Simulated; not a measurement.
Input of the run:

```
crystal:
  lattice:
    - [3.4296463891, 1.980107266, 5.8661886345]
    - [-3.4296463891, 1.980107266, 5.8661886345]
    - [0.0, -3.960214532, 5.8661886345]
  atoms:
    - { symbol: Hg, position: [0.6613759687, 0.6613759687, 0.6613759687] }
    - { symbol: Hg, position: [0.3386240313, 0.3386240313, 0.3386240313] }
    - { symbol: Au, position: [0.9183366058, 0.9183366058, 0.9183366058] }
    - { symbol: Au, position: [0.0816633942, 0.0816633942, 0.0816633942] }
    - { symbol: Cl, position: [0.0789886003, 0.7310799637, 0.4509388979] }
    - { symbol: Cl, position: [0.7310799637, 0.4509388979, 0.0789886003] }
    - { symbol: Cl, position: [0.4509388979, 0.0789886003, 0.7310799637] }
    - { symbol: Cl, position: [0.9210113997, 0.2689200363, 0.5490611021] }
    - { symbol: Cl, position: [0.2689200363, 0.5490611021, 0.9210113997] }
    - { symbol: Cl, position: [0.5490611021, 0.9210113997, 0.2689200363] }
kpoints:
  mp_grid: { grid: [6, 6, 6] }
  band_path:
    path:
      - [0.0, 0.0, 0.0]
      - [-0.5, -0.5, -0.5]
      - [-0.5, -0.2426247727, -0.7573752273]
      - [-0.2426247727, 0.2426247727, -0.5]
      - [0.0, 0.0, -0.5]
      - [0.0, 0.3713123864, -0.3713123864]
      - [-0.3713123864, 0.0, -0.6286876136]
      - [-0.5, 0.0, -0.5]
    npoints: 1
hamiltonian:
  xc: r2scan
  dispersion: rvv10
scf:
  occupations: { method: fermi_dirac, width: 0.03 }
  n_extra_bands: 6
output:
  forces: true
  stress: true
  eigenvalues: true
```

Run as:
```bash
dft run input.yaml --threads 2 --pin off --max-ram 29491MiB --backend cpu --events-out ev --progress --plain --runs-dir out
```

Predict the main features of the density of states.

There is a gap; over the k points computed it is 1.05 eV. The upper group of valence states starts about 6.6 eV under the valence-band top, with a gap beneath it; it holds about 76 electrons a cell. Within the window shown, the tallest peak of the filled states lies 6.3 eV under the valence-band top, at about 24 states per eV and cell.

Spin-orbit coupling is left out, which matters for Hg and Au.

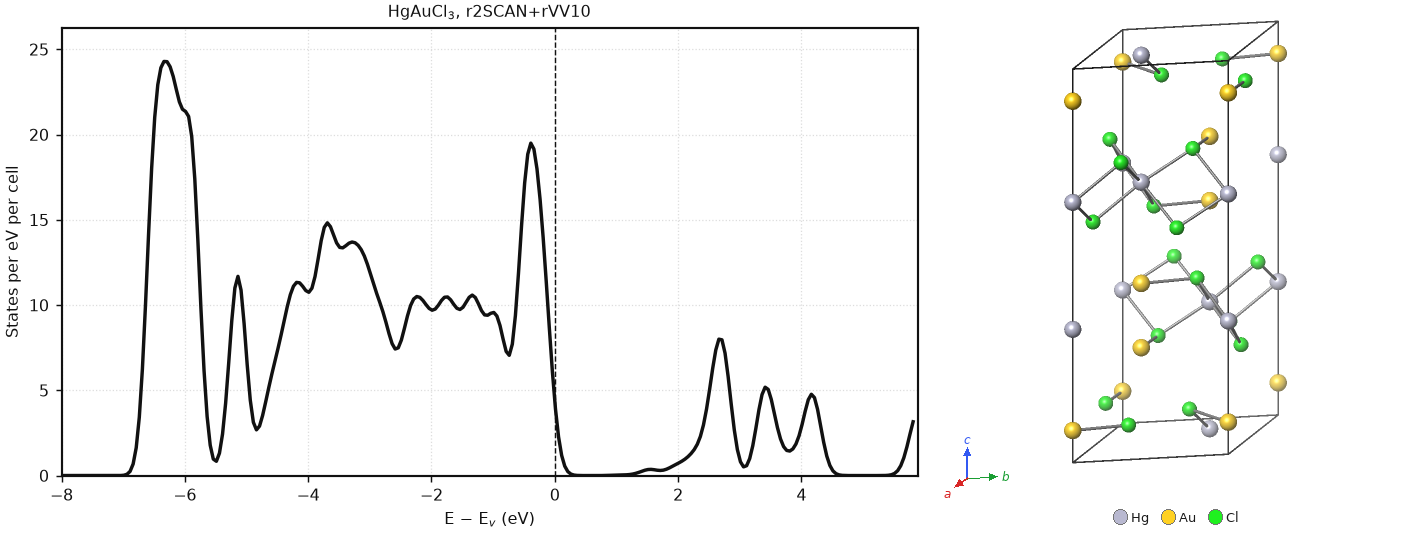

Density of states, beside the structure. Energies are counted from the top of the valence band. The curve is built from the levels of the k mesh with Gaussians 0.3 eV wide, which also blur the band edges.

Run time: a run of the r2SCAN+rVV10 single point behind this (10 atoms in its input) took 43 s of wall time on 2 threads of AMD EPYC 7R13 (Zen 3). The host was shared, and the program was a development build.
